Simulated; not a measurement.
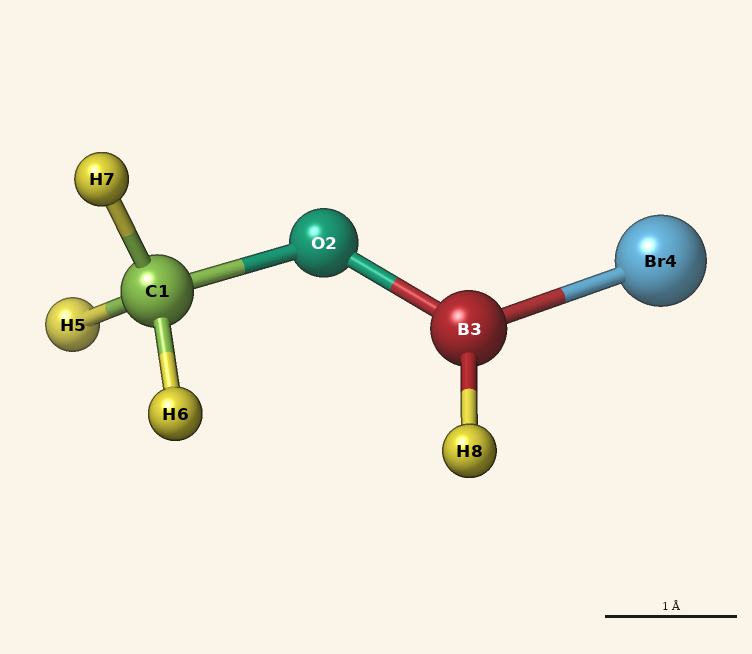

(Drawn from a calculation with the program.)

Geometry: moved along internal coordinates away from the minimum.

What are the angles O2–C1–H5, O2–C1–H6, O2–C1–H7, H5–C1–H6, H5–C1–H7, H6–C1–H7, C1–O2–B3, O2–B3–Br4, O2–B3–H8, Br4–B3–H8?

```
    angle  degrees
 O2–C1–H5    108.6
 O2–C1–H6    106.7
 O2–C1–H7    108.5
 H5–C1–H6    105.0
 H5–C1–H7    109.0
 H6–C1–H7    118.6
 C1–O2–B3    121.9
O2–B3–Br4    118.2
 O2–B3–H8    123.2
Br4–B3–H8    118.6
```

Run time: the PBE-D4/def2-TZVPP run behind this (8 atoms in its input) took 2.1 s of wall time on 4 threads (processor not recorded). The program was a development build.
